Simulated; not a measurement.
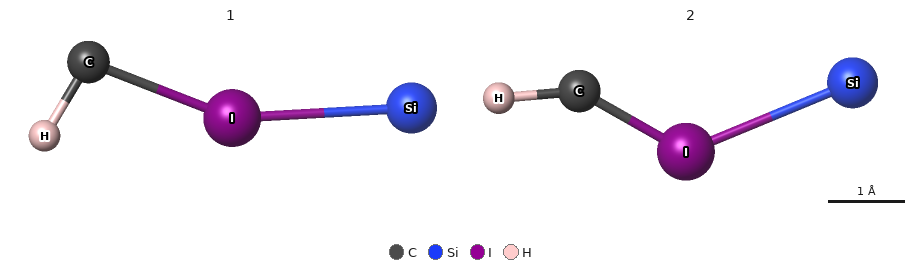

Two geometries of CHISi, drawn at one scale. One is the start of a relaxation, the other its converged end. A ball-and-stick model, seen from a free direction.

The calculation used RKS PBE-D4/def2-SVP. Set-up: force threshold 0.03 eV/Å; at most 250 steps.

Q: Which one is relaxed?

A: Structure 1 is the relaxed one. Over 7 geometry steps the energy falls by 2.704 eV. The largest force component goes from 12 to 0.017 eV/Å. The C atom moves most after the best rigid fit: 0.57 Å. By element the largest moves are C 0.57 Å, H 0.50 Å, I 0.45 Å, Si 0.42 Å. Near-neighbour distances that change, for instance: C–I 1.648 → 2.072 Å, C–H 1.081 → 1.134 Å. Among the angles between lasting bonds that change: I–C–H 145.9° → 99.7°, C–I–Si 128.5° → 155.8°.

Cost: the run behind this (4 atoms in its input) took 8.5 s (wall time) on 2 threads of Arm Neoverse V2. The host was shared, and the program was a development build.
